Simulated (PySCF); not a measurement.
**C$_{2}$H$_{10}$OPSi$_{3}$ (doublet): density, localisation and related maps**

```xyz
17

C    -0.4047    1.5855   -2.0530
C    -0.0910    1.6164   -0.7591
Si    0.4120    0.1147    0.2433
Si    1.1888   -1.7634   -0.9061
P     1.3332    0.9789    2.1061
Si   -2.1654   -0.5314    1.3672
O    -1.8858   -2.0050    1.1743
H    -0.7313    2.4602   -2.5929
H    -0.3413    0.6744   -2.6253
H    -0.1731    2.5614   -0.2317
H     1.8253   -2.7091    0.0147
H     2.1986   -1.4167   -1.9206
H     0.0752   -2.4077   -1.5962
H     2.6184    0.5467    1.8160
H     1.0829   -0.1409    2.8837
H    -2.0009    0.1734    2.6346
H    -2.9477    0.2746    0.4352
```

Geometry: GFN2-xTB.

Computed with PySCF 2.14.0, density-fitted response routines, UKS B3LYP, pcH-1 on C H O P Si, non-relativistic, mean-field spin-orbit, GIAO.

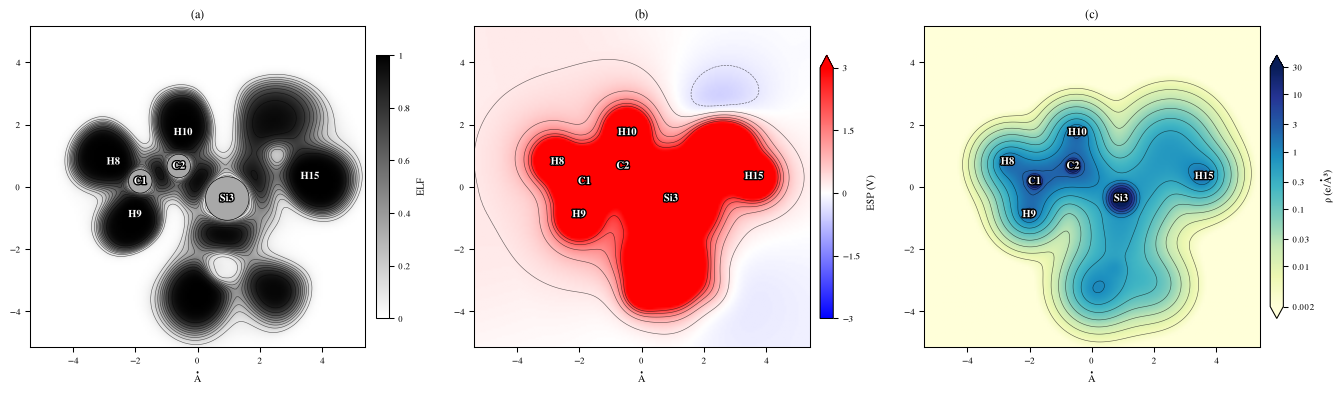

Figure 1. (a) electron localisation function; (b) molecular electrostatic potential; (c) total electron density on the plane of atoms Si3, C2 and H10. Grey discs cover the atomic cores in the ELF map.

Question: Describe what can be read from this map.

Answer:
- Atoms in the plane: C, Si and H.
- C–C (1.33 Å): ρ at the midpoint is about 2.3 e/Å³; the ELF peaks at about 0.95 between the atoms (a short, multiple covalent bond).
- C–Si (1.87 Å): ρ is about 0.94 e/Å³ halfway; the ELF peaks at about 0.95 between the atoms, as expected for a shared electron pair.
- C–H (1.08 Å): the density is about 2.1 e/Å³ at the midpoint; the ELF climbs to about 1 towards the hydrogen, as it does in any bond to H; an ordinary covalent bond to hydrogen.
- The ELF also peaks beside P5, away from the bonds: non-bonding electrons, paired or unpaired.
- In this plane, outside the dense part of the molecule, the potential is most negative (−0.5 V) near P5, which lies off the plane.

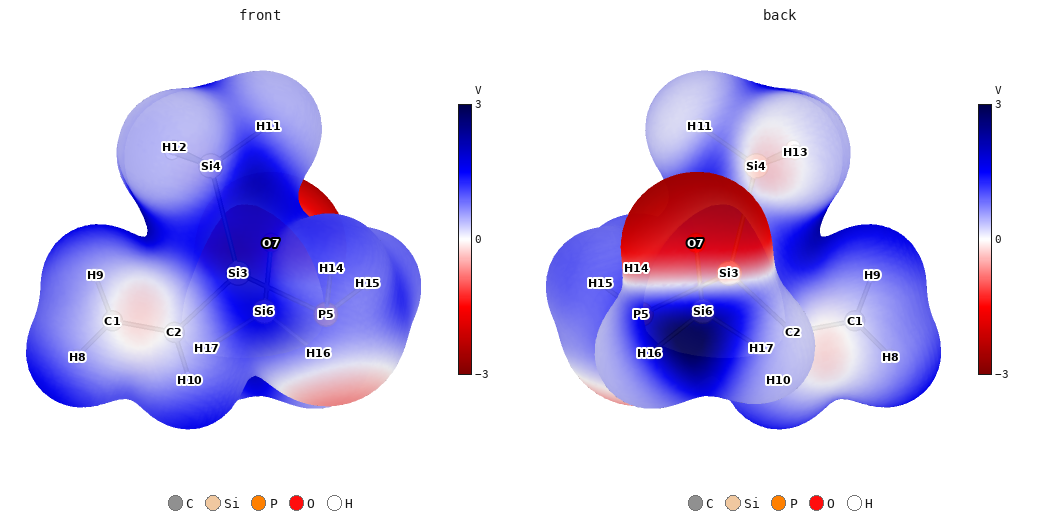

Figure 2. The molecular electrostatic potential painted on the density surface at 0.004 e/bohr³, seen from the front and from behind; red is negative and blue positive.

Question: Which sites attract a positive test charge, and which a negative one?

Answer: A positive charge is drawn to the negative regions and a negative charge to the positive ones. The most negative region (about −2.5 V, or −58 kcal/mol for a unit charge) lies over O7, the most positive (about +2.8 V, or +65 kcal/mol for a unit charge) over Si6. O7 is a likely acceptor of a hydrogen bond.

The PySCF run behind this (17 atoms in its input) took 2.2 min (wall time) on one thread of Arm Neoverse V2, with a peak memory of 1.2 GiB. The host was shared with other jobs, which can slow a run.
